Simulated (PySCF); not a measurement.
Geometry relaxation, with input and output: C₃H₁₀OSi

System: C₃H₁₀OSi, SMILES CCC[SiH2]O.
Method: PBE0-D3(BJ)/def2-SVP geometry optimisation, gas phase (PySCF 2.14.0).

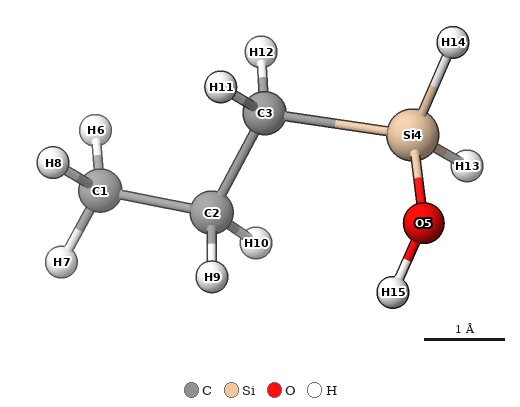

The structure as given in the input (ball-and-stick view, seen at a tilt; atoms are numbered from 1 in the order of the input).

The input:
```
{"job": {"xc": "PBE0", "basis": "def2-SVP", "d3": "d3bj", "grid": 1, "shake": 0.01, "kind": "geom"}, "charge": 0, "multiplicity": 1}
C     -2.149870     0.035150     0.464050
C     -0.659740     0.009810     0.611550
C      0.026890    -0.196830    -0.736270
Si     1.975590    -0.326570    -0.601800
O      2.607280     1.011490     0.014170
H     -2.540290    -0.867710     0.034520
H     -2.643440     0.212730     1.422970
H     -2.446420     0.877410    -0.209380
H     -0.315380     0.956380     1.083820
H     -0.391110    -0.798600     1.307130
H     -0.230860     0.626730    -1.383530
H     -0.344210    -1.098410    -1.183240
H      2.244320    -1.475810     0.231600
H      2.548600    -0.374050    -1.906210
H      2.303290     1.390910     0.843400
```

The first line tells a small driver script what to run in PySCF; the rest is the geometry in Å.

Machine: 1 CPU thread, shared host.

Launched with:
```bash
OMP_NUM_THREADS=1 python <driver script> task.json out
```

Log:
```
step   0  E = -484.50796872  max force = 0.056329
step   1  E = -484.51880011  max force = 0.005952
step   2  E = -484.51914091  max force = 0.002184
step   3  E = -484.51916646  max force = 0.000805
step   4  E = -484.51917371  max force = 0.000164
optimisation converged
```

Trajectory as extended XYZ (Å, eV, eV/Å), 5 frames, from step=0 to step=4:
```
15
Properties=species:S:1:pos:R:3:forces:R:3 step=0 energy=-13184.13337
C    -2.1499    0.0352    0.4641   -0.3695   1.6049  -0.0504
C    -0.6597    0.0098    0.6116    0.4728   0.0106  -0.0402
C     0.0269   -0.1968   -0.7363    1.8137   0.2318   1.2331
Si    1.9756   -0.3266   -0.6018   -2.8965  -0.5145  -0.3771
O     2.6073    1.0115    0.0142    0.9144   2.1069   1.1321
H    -2.5403   -0.8677    0.0345   -0.3021  -0.8853  -0.3579
H    -2.6434    0.2127    1.4230   -0.2203  -0.0363   0.2445
H    -2.4464    0.8774   -0.2094    0.0339  -0.4044   0.2663
H    -0.3154    0.9564    1.0838   -0.0407  -0.2179  -0.1045
H    -0.3911   -0.7986    1.3071    0.1813  -0.0987   0.1220
H    -0.2309    0.6267   -1.3835   -0.1396   0.6005  -0.6643
H    -0.3442   -1.0984   -1.1832   -0.3678  -0.9360  -0.5725
H     2.2443   -1.4758    0.2316    0.3176  -0.9533   0.4858
H     2.5486   -0.3740   -1.9062    0.5699  -0.3838  -1.2255
H     2.3033    1.3909    0.8434    0.0329  -0.1247  -0.0914
15
Properties=species:S:1:pos:R:3:forces:R:3 step=1 energy=-13184.42810
C    -2.1924    0.0783    0.4478   -0.0280  -0.2087  -0.1119
C    -0.6788    0.0106    0.5834    0.0036   0.0241   0.0908
C     0.0491   -0.1866   -0.7449    0.0532  -0.0420  -0.1370
Si    1.9347   -0.2937   -0.6044   -0.2107   0.0670   0.0057
O     2.5920    1.0900    0.0913   -0.1184  -0.3060  -0.0669
H    -2.5932   -0.8530    0.0041    0.0522   0.1240   0.0708
H    -2.6854    0.2245    1.4200   -0.0057   0.0050   0.0370
H    -2.4941    0.9064   -0.2101   -0.0175   0.0629  -0.0343
H    -0.3225    0.9400    1.0632    0.0443  -0.0166  -0.0056
H    -0.4115   -0.8085    1.2759    0.0024   0.0150   0.0024
H    -0.2124    0.6382   -1.4388    0.0844  -0.1008   0.0564
H    -0.3146   -1.1174   -1.2331    0.1292   0.1510   0.0512
H     2.2755   -1.5185    0.2026    0.0113   0.1111   0.0135
H     2.5477   -0.4319   -1.9602   -0.0157   0.0901   0.0813
H     2.4749    1.1635    1.0436    0.0155   0.0240  -0.0531
15
Properties=species:S:1:pos:R:3:forces:R:3 step=2 energy=-13184.43738
C    -2.1863    0.0813    0.4469   -0.0118  -0.0155  -0.0196
C    -0.6727    0.0088    0.5821   -0.0171   0.0126   0.0067
C     0.0509   -0.1907   -0.7490   -0.0674  -0.0185  -0.0288
Si    1.9165   -0.2997   -0.6035    0.0678   0.0472   0.0147
O     2.5691    1.0780    0.0927   -0.0414  -0.1123  -0.0053
H    -2.5901   -0.8459    0.0078    0.0117   0.0135   0.0106
H    -2.6757    0.2301    1.4217   -0.0043   0.0059   0.0018
H    -2.4867    0.9126   -0.2113    0.0053  -0.0005   0.0123
H    -0.3060    0.9354    1.0593    0.0099  -0.0064  -0.0069
H    -0.4067   -0.8102    1.2747    0.0018  -0.0014  -0.0042
H    -0.1985    0.6319   -1.4439    0.0169  -0.0064   0.0082
H    -0.3026   -1.1171   -1.2410    0.0105   0.0156   0.0089
H     2.2664   -1.5112    0.2117    0.0042   0.0122   0.0175
H     2.5407   -0.4183   -1.9512    0.0000   0.0270  -0.0026
H     2.4506    1.1570    1.0434    0.0142   0.0269  -0.0132
15
Properties=species:S:1:pos:R:3:forces:R:3 step=3 energy=-13184.43807
C    -2.1878    0.0844    0.4466    0.0026   0.0084   0.0000
C    -0.6744    0.0075    0.5799   -0.0002   0.0053  -0.0017
C     0.0494   -0.1940   -0.7511   -0.0174  -0.0144   0.0001
Si    1.9165   -0.3027   -0.6020    0.0342   0.0276   0.0095
O     2.5677    1.0720    0.0957   -0.0193  -0.0414   0.0069
H    -2.5941   -0.8413    0.0089   -0.0018  -0.0057  -0.0029
H    -2.6758    0.2354    1.4220    0.0012   0.0020  -0.0024
H    -2.4861    0.9171   -0.2106    0.0011   0.0002   0.0035
H    -0.3026    0.9325    1.0559    0.0015  -0.0002   0.0011
H    -0.4095   -0.8123    1.2720   -0.0010  -0.0025  -0.0011
H    -0.1955    0.6292   -1.4460    0.0052   0.0087  -0.0043
H    -0.3030   -1.1191   -1.2442   -0.0050  -0.0073  -0.0002
H     2.2691   -1.5111    0.2161   -0.0043  -0.0046   0.0039
H     2.5439   -0.4126   -1.9487   -0.0041   0.0071  -0.0073
H     2.4509    1.1570    1.0458    0.0075   0.0166  -0.0050
15
Properties=species:S:1:pos:R:3:forces:R:3 step=4 energy=-13184.43827
C    -2.1877    0.0888    0.4448    0.0026   0.0084   0.0056
C    -0.6748    0.0063    0.5783    0.0049   0.0022  -0.0044
C     0.0490   -0.1974   -0.7523    0.0061  -0.0054   0.0037
Si    1.9168   -0.3058   -0.5996    0.0053   0.0063   0.0031
O     2.5661    1.0671    0.1005   -0.0027  -0.0040   0.0064
H    -2.5972   -0.8356    0.0072   -0.0036  -0.0035  -0.0040
H    -2.6750    0.2417    1.4203   -0.0002  -0.0002  -0.0013
H    -2.4829    0.9229   -0.2117   -0.0001   0.0003  -0.0017
H    -0.2993    0.9299    1.0542   -0.0013   0.0002   0.0027
H    -0.4128   -0.8146    1.2701   -0.0026  -0.0015  -0.0004
H    -0.1919    0.6269   -1.4472   -0.0016   0.0044  -0.0037
H    -0.3041   -1.1219   -1.2459   -0.0046  -0.0046   0.0011
H     2.2682   -1.5147    0.2185   -0.0021  -0.0060  -0.0048
H     2.5447   -0.4098   -1.9468   -0.0007  -0.0012  -0.0014
H     2.4499    1.1581    1.0499    0.0007   0.0045  -0.0008
```

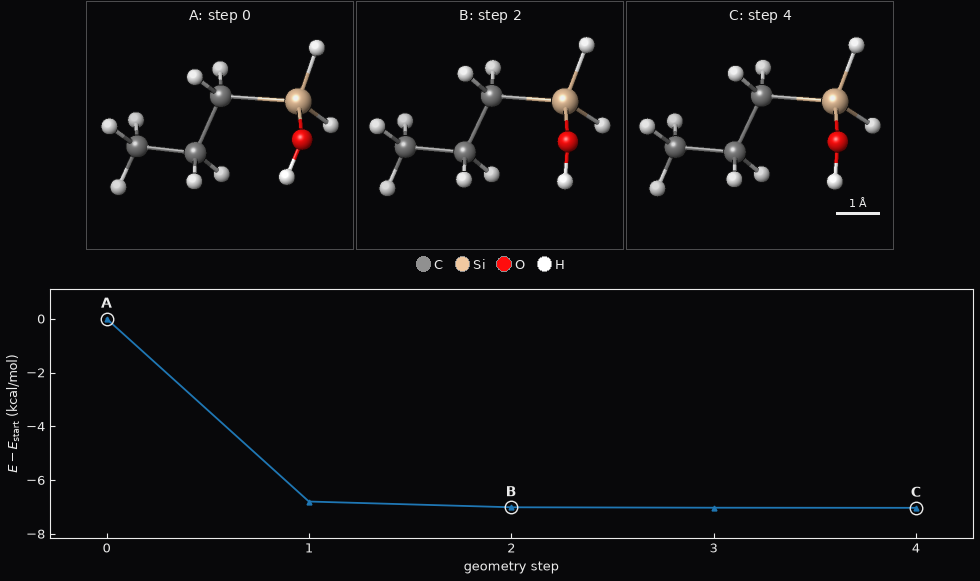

Frames of the relaxation (ball-and-stick view, seen at a tilt) above the curves, on which the letters mark them (steps are counted from 0).

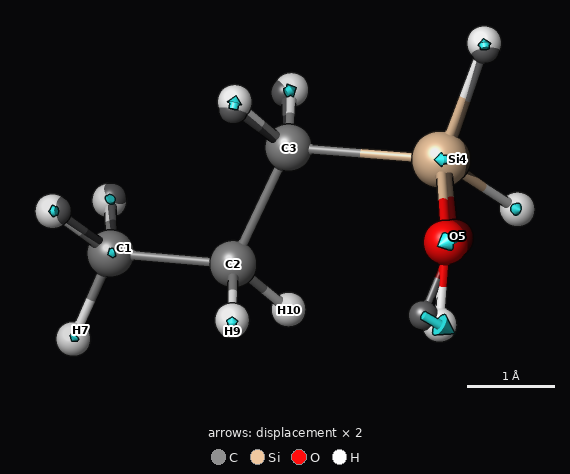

Start (faint) and end (solid) with the displacements as teal arrows, magnified 2 times (ball-and-stick view, seen at a tilt). The two geometries are laid on each other by the best rigid fit. The energy falls by 7.03 kcal/mol in 4 geometry steps. Largest force component: 2.9 eV/Å at the start, 0.0084 eV/Å at the end. The atom that moves furthest after the best rigid fit is H15 (0.24 Å). Largest moves by element: H 0.24 Å, O 0.14 Å, Si 0.08 Å, C 0.05 Å. Distances before and after: C3–Si4 1.958 → 1.877 Å, Si4–O5 1.603 → 1.672 Å, Si4–H14 1.426 → 1.490 Å, Si4–H13 1.445 → 1.501 Å. Among the angles that change: Si4–O5–H15 122.4° → 116.4°, H13–Si4–H14 115.2° → 109.7°, O5–Si4–H14 102.8° → 105.8°. (Atoms are counted from 1 in the order of the input.)

Key numbers:

| quantity | value |
| --- | --- |
| outcome | converged |
| total energy | −484.519174 hartree |
| dipole moment | 1.70 D |
| point group | C1 |
| wall time | 30 s |
| peak memory | 0.53 GiB |

Hardware used: one thread of Arm Neoverse V1. The machine was shared with other jobs.
